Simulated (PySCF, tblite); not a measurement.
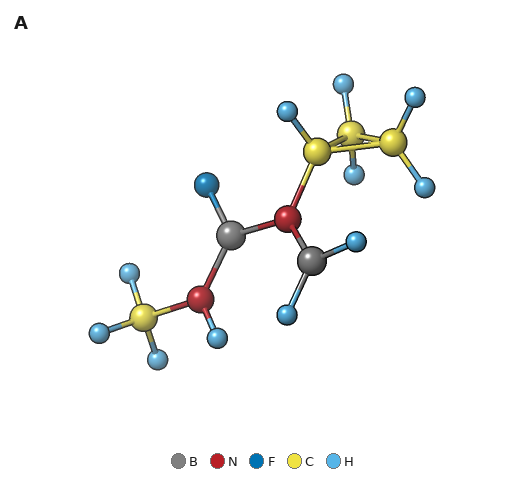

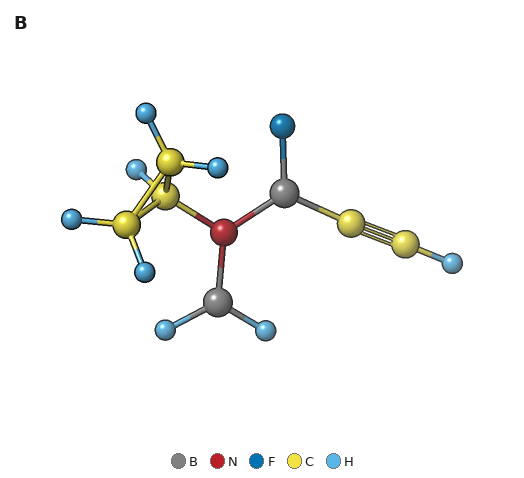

Two related species, optimised with GFN2-xTB; properties computed with PySCF 2.14.0. Both: charge 0, singlet.

### What are A and B?

A is C4H11B2FN2 (BN(B(F)NC)C1CC1), B is C5H8B2FN (BN(B(F)C#C)C1CC1).

Compare them. With PBE0/pcSseg-1: dipole moment (D), HOMO–LUMO gap (eV), HOMO energy (Kohn–Sham orbital) (eV), shielding of F (ppm), Hirshfeld charge of F (e), IAO charge of F (e). With GFN2-xTB: mean F–B length (Å).

```json
{"quantity": "dipole moment (D)", "A": "1.04", "B": "0.63"}
{"quantity": "HOMO–LUMO gap (eV)", "A": "6.80", "B": "6.77"}
{"quantity": "HOMO energy (Kohn–Sham orbital) (eV)", "A": "−7.12", "B": "−8.09"}
{"quantity": "shielding of F (ppm)", "A": "313.6", "B": "240.0"}
{"quantity": "Hirshfeld charge of F (e)", "A": "−0.14", "B": "−0.13"}
{"quantity": "IAO charge of F (e)", "A": "−0.35", "B": "−0.31"}
{"quantity": "mean F–B length (Å)", "A": "1.346", "B": "1.334"}
```

Each is one conformer, and GFN2-xTB frequency runs at these geometries show minima.

The geometry is semi-empirical. Around B such bond lengths and angles can be off by a tenth of an ångström or more and by several degrees, and values that hang on the shape move with them.

Wall time of the runs with 17 to 20 atoms in the input: PBE0/pcSseg-1 NMR shielding in PySCF (2 runs), 71 to 75 s each. They ran on one thread of Arm Neoverse N1. The times give a sense of scale. The hosts were shared with other jobs, which can slow a run.
